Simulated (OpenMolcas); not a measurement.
Excited-state calculation of C$_{4}$H$_{8}$Cl$_{2}$Ni (part 1 of 2)

C$_{4}$H$_{8}$Cl$_{2}$Ni (cis-NiCl2(C2H4)2), multiplicity 3, computed with CASPT2/ANO-RCC-VDZ, DKH2 (OpenMolcas 26.06).

The run did not end well. The geometry comes from this level: GFN2-xTB.

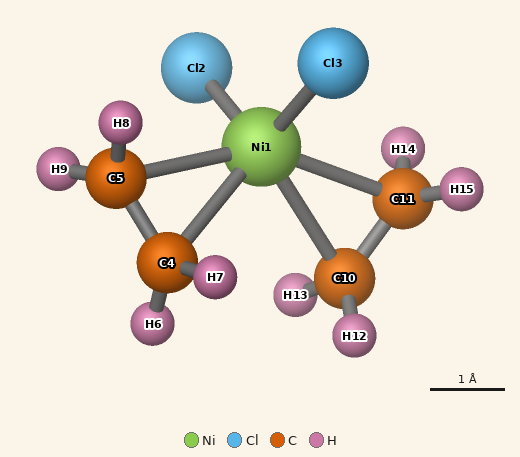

The input geometry (ball-and-stick view, seen at a tilt; atoms are numbered from 1 in the order of the input). Sticks mark near contacts. Bond lengths as drawn: Cl–Ni 2.08 Å, C–C 1.35 Å, C–H 1.08 to 1.09 Å and C–Ni 2.33 to 2.38 Å.

What the run reported

| quantity | value |
| --- | --- |
| outcome | ended with an error |
| basis functions | 105 |
| hardware | 1 thread of Arm Neoverse V1, 24 GiB of memory available, shared host |
| wall time | 9.3 s |
| peak memory | 0.16 GiB |

Settings noted for this run: lsh set to 0.0 (from default). The run ended with an error.

Input
```
&GATEWAY
 BasisSet
 Ni.ANO-RCC-VDZ....
 Ni1 0.547540 0.549310 -0.036490 angstrom
 End of Basis
 BasisSet
 Cl.ANO-RCC-VDZ....
 Cl2 1.488820 1.060570 -1.816630 angstrom
 Cl3 1.167830 1.607000 1.640610 angstrom
 End of Basis
 BasisSet
 C.ANO-RCC-VDZ....
 C4 -1.826630 0.539430 0.099310 angstrom
 C5 -1.432930 1.691040 -0.476140 angstrom
 C10 0.542790 -1.826780 -0.013320 angstrom
 C11 1.728930 -1.395200 0.455370 angstrom
 End of Basis
 BasisSet
 H.ANO-RCC-VDZ....
 H6 -2.170050 -0.296780 -0.497580 angstrom
 H7 -1.987770 0.472740 1.169010 angstrom
 H8 -1.274170 2.589170 0.113340 angstrom
 H9 -1.447830 1.812770 -1.554000 angstrom
 H12 -0.249120 -2.130170 0.660860 angstrom
 H13 0.404680 -2.059300 -1.062950 angstrom
 H14 2.584660 -1.275550 -0.202700 angstrom
 H15 1.923270 -1.338270 1.521290 angstrom
 End of Basis
 RICD

&SEWARD
 Relativistic
 R02E00

&RASSCF
 FileOrb
 $CurrDir/step2.RasOrb
 Spin
 3
 Nactel
 8 0 0
 Inactive
 43
 Ras2
 5
 CIRoot
 10 10 1
 LevShft
 0
 OrbListing
 NoCore

&CASPT2
 Multistate
 all
 NoMultistate
 IPEA
 0.25
 Shift
 0.1
```

Command:
```bash
export MOLCAS_MEM=1860
pymolcas step12.input > step12.log
```

Output
```
--- Start Module: gateway ---

                                              &GATEWAY

                       available to each process: 1.9 GB of memory, 1 thread

++    Symmetry information:
      ---------------------

                    Character Table for C1

                             E
                    a        1  x, y, xy, Rz, z, xz, Ry, yz, Rx, I
--

++    Basis set information:
      ----------------------

      Basis set label: NI.ANO-RCC...5S4P2D.

      Electronic valence basis set:
      ------------------
      Associated Effective Charge  28.000000 au
      Associated Actual Charge     28.000000 au
      Nuclear Model: Point charge

      Shell  nPrim  nBasis  Cartesian Spherical Contaminant
         s      21       5        X
         p      15       4        X
         d      10       2                 X

      Basis set label: CL.ANO-RCC...4S3P.

      Electronic valence basis set:
      ------------------
      Associated Effective Charge  17.000000 au
      Associated Actual Charge     17.000000 au
      Nuclear Model: Point charge

      Shell  nPrim  nBasis  Cartesian Spherical Contaminant
         s      17       4        X
         p      12       3        X

      Basis set label: C.ANO-RCC...3S2P.

      Electronic valence basis set:
      ------------------
      Associated Effective Charge   6.000000 au
      Associated Actual Charge      6.000000 au
      Nuclear Model: Point charge

      Shell  nPrim  nBasis  Cartesian Spherical Contaminant
         s      14       3        X
         p       9       2        X

      Basis set label: H.ANO-RCC...2S.

      Electronic valence basis set:
      ------------------
      Associated Effective Charge   1.000000 au
      Associated Actual Charge      1.000000 au
      Nuclear Model: Point charge

      Shell  nPrim  nBasis  Cartesian Spherical Contaminant
         s       8       2        X
--

++    Molecular structure info:
      -------------------------

                    ************************************************
                    **** Cartesian Coordinates / bohr, angstrom ****
                    ************************************************

     Center  Label                x              y              z                     x              y              z
        1      NI1              1.034701       1.038045      -0.068956              0.547540       0.549310      -0.036490
        2      CL2              2.813462       2.004187      -3.432933              1.488820       1.060570      -1.816630
        3      CL3              2.206879       3.036790       3.100304              1.167830       1.607000       1.640610
        4      C4              -3.451830       1.019375       0.187669             -1.826630       0.539430       0.099310
        5      C5              -2.707845       3.195602      -0.899774             -1.432930       1.691040      -0.476140
        6      C10              1.025724      -3.452114      -0.025171              0.542790      -1.826780      -0.013320
        7      C11              3.267204      -2.636546       0.860525              1.728930      -1.395200       0.455370
        8      H6              -4.100800      -0.560833      -0.940290             -2.170050      -0.296780      -0.497580
        9      H7              -3.756341       0.893349       2.209109             -1.987770       0.472740       1.169010
       10      H8              -2.407832       4.892822       0.214182             -1.274170       2.589170       0.113340
       11      H9              -2.736002       3.425639      -2.936634             -1.447830       1.812770      -1.554000
       12      H12             -0.470769      -4.025438       1.248844             -0.249120      -2.130170       0.660860
       13      H13              0.764734      -3.891513      -2.008684              0.404680      -2.059300      -1.062950
       14      H14              4.884300      -2.410440      -0.383047              2.584660      -1.275550      -0.202700
       15      H15              3.634454      -2.528964       2.874821              1.923270      -1.338270       1.521290

                    ***************************************
                    *    InterNuclear Distances / bohr    *
                    ***************************************

               1 NI1           2 CL2           3 CL3           4 C4            5 C5            6 C10
    1 NI1      0.000000
    2 CL2      3.926037        0.000000
    3 CL3      3.925963        6.642093        0.000000
    4 C4       4.493903        7.302911        6.676406        0.000000
    5 C5       4.399086        6.190412        6.338798        2.544015        0.000000
    6 C10      4.490382        6.676830        7.298602        6.331509        7.674412        0.000000
    7 C11      4.398935        6.338459        6.190932        7.678797        8.533102        2.544374
    8 H6       5.448762        7.784576        8.310000        2.047073        4.006591        5.956358
    9 H7       5.307033        8.730917        6.399106        2.048128        4.008100        6.836900
   10 H8       5.175954        6.993395        5.750662        4.011761        2.052184        9.026880
   11 H9       5.304939        5.750078        7.812035        4.007965        2.050002        8.362457
   12 H12      5.444437        8.310330        7.776423        5.955079        7.859039        2.047268
   13 H13      5.304335        6.401956        8.728283        6.835218        7.969674        2.048295
   14 H14      5.177849        5.751443        6.998188        9.032188        9.451740        4.012700
   15 H15      5.305478        7.810970        5.750341        8.368209        9.340395        4.008445

               7 C11           8 H6            9 H7           10 H8           11 H9           12 H12
    7 C11      0.000000
    8 H6       7.863778        0.000000
    9 H7       7.975527        3.485973        0.000000
   10 H8       9.450671        5.825916        4.668404        0.000000
   11 H9       9.338468        4.662620        5.825140        3.491126        0.000000
   12 H12      4.006526        5.474754        5.992625        9.184667        8.841270        0.000000
   13 H13      4.008698        5.992355        7.818235        9.600565        8.164371        3.486531
   14 H14      2.052460        9.190407        9.607027       10.337771        9.932252        5.826495
   15 H15      2.050326        8.846624        8.171857        9.933334       10.479171        4.662197

              13 H13          14 H14          15 H15
   13 H13      0.000000
   14 H14      4.669806        0.000000
   15 H15      5.825844        3.491400        0.000000

                    *******************************************
                    *    InterNuclear Distances / angstrom    *
                    *******************************************

               1 NI1           2 CL2           3 CL3           4 C4            5 C5            6 C10
    1 NI1      0.000000
    2 CL2      2.077569        0.000000
    3 CL3      2.077530        3.514844        0.000000
    4 C4       2.378071        3.864534        3.533002        0.000000
    5 C5       2.327896        3.275825        3.354347        1.346235        0.000000
    6 C10      2.376208        3.533227        3.862254        3.350490        4.061124        0.000000
    7 C11      2.327816        3.354168        3.276100        4.063444        4.515523        1.346425
    8 H6       2.883360        4.119420        4.397463        1.083265        2.120197        3.151969
    9 H7       2.808361        4.620202        3.386261        1.083823        2.120995        3.617932
   10 H8       2.738997        3.700745        3.043119        2.122933        1.085969        4.776819
   11 H9       2.807253        3.042810        4.133951        2.120924        1.084814        4.425222
   12 H12      2.881072        4.397637        4.115106        3.151292        4.158824        1.083368
   13 H13      2.806933        3.387769        4.618808        3.617042        4.217370        1.083911
   14 H14      2.740000        3.043533        3.703281        4.779628        5.001645        2.123429
   15 H15      2.807538        4.133387        3.042950        4.428265        4.942724        2.121178

               7 C11           8 H6            9 H7           10 H8           11 H9           12 H12
    7 C11      0.000000
    8 H6       4.161332        0.000000
    9 H7       4.220467        1.844698        0.000000
   10 H8       5.001080        3.082942        2.470413        0.000000
   11 H9       4.941705        2.467352        3.082531        1.847425        0.000000
   12 H12      2.120162        2.897115        3.171161        4.860316        4.678599        0.000000
   13 H13      2.121312        3.171018        4.137232        5.080400        4.320399        1.844993
   14 H14      1.086115        4.863354        5.083820        5.470513        5.255921        3.083248
   15 H15      1.084986        4.681432        4.324360        5.256494        5.545338        2.467129

              13 H13          14 H14          15 H15
   13 H13      0.000000
   14 H14      2.471155        0.000000
   15 H15      3.082904        1.847569        0.000000

                    **************************************
                    *    Valence Bond Angles / degree    *
                    **************************************
                          Atom centers                 Phi
                      5 C5       4 C4       8 H6       121.17
                      5 C5       4 C4       9 H7       121.20
                      8 H6       4 C4       9 H7       116.69
                      4 C4       5 C5      10 H8       121.21
                      4 C4       5 C5      11 H9       121.11
                     10 H8       5 C5      11 H9       116.65
                      7 C11      6 C10     12 H12      121.14
                      7 C11      6 C10     13 H13      121.20
                     12 H12      6 C10     13 H13      116.71
                      6 C10      7 C11     14 H14      121.23
                      6 C10      7 C11     15 H15      121.10
                     14 H14      7 C11     15 H15      116.64

           ***************************************************************
           *              Valence Dihedral Angles / degree               *
           ***************************************************************
                    Atom centers                       Phi1     Phi2     Theta
           8 H6       4 C4       5 C5      10 H8        121.17   121.21   167.94
           8 H6       4 C4       5 C5      11 H9        121.17   121.11    -0.07
           9 H7       4 C4       5 C5      10 H8        121.20   121.21    -0.57
           9 H7       4 C4       5 C5      11 H9        121.20   121.11  -168.58
          12 H12      6 C10      7 C11     14 H14       121.14   121.23   167.93
          12 H12      6 C10      7 C11     15 H15       121.14   121.10    -0.09
          13 H13      6 C10      7 C11     14 H14       121.20   121.23    -0.54
          13 H13      6 C10      7 C11     15 H15       121.20   121.10  -168.55
--

            Nuclear Potential Energy            741.44538672 au

--- Stop Module: gateway /rc=_RC_ALL_IS_WELL_ ---
--- Module gateway spent 2 seconds ---

--- Start Module: seward ---

                                              &SEWARD

                       available to each process: 1.9 GB of memory, 1 thread

               SEWARD will generate:
                  Multipole Moment integrals up to order  2
                  Kinetic Energy integrals
                  Nuclear Attraction integrals (point charge)
                  One-Electron Hamiltonian integrals
                  Velocity integrals
                  Relativistic Douglas-Kroll-Hess integrals:
                    - Parametrization         : EXP
                    - DKH order of Hamiltonian: 2
                    - DKH order of Properties : 0
                         - multipole moment operators
                         - electric potential operators
                         - contact operators
                  Orbital angular momentum around (  1.1356   1.1400  -0.0754 )
                  Velocity quadrupole around (  1.1356   1.1400  -0.0754 )
                  Atomic mean-field integrals
                  RI decomposed two-electron repulsion integrals stored Cholesky style
                   - acCD auxiliary basis
                   - CD Threshold:   1.00E-04

                   Integrals are discarded if absolute value <: 1.00E-14
                   Integral cutoff threshold is set to       <: 1.00E-16

            Nuclear Potential Energy            741.44538672 au

      Basis set specifications :
      Symmetry species         a
      Basis functions          105

--- Stop Module: seward /rc=_RC_ALL_IS_WELL_ ---
--- Module seward spent 3 seconds ---

--- Start Module: rasscf ---

                                              &RASSCF

                       available to each process: 1.9 GB of memory, 1 thread

      Header of the ONEINT file:
      --------------------------

      OrdInt status: non-squared
```
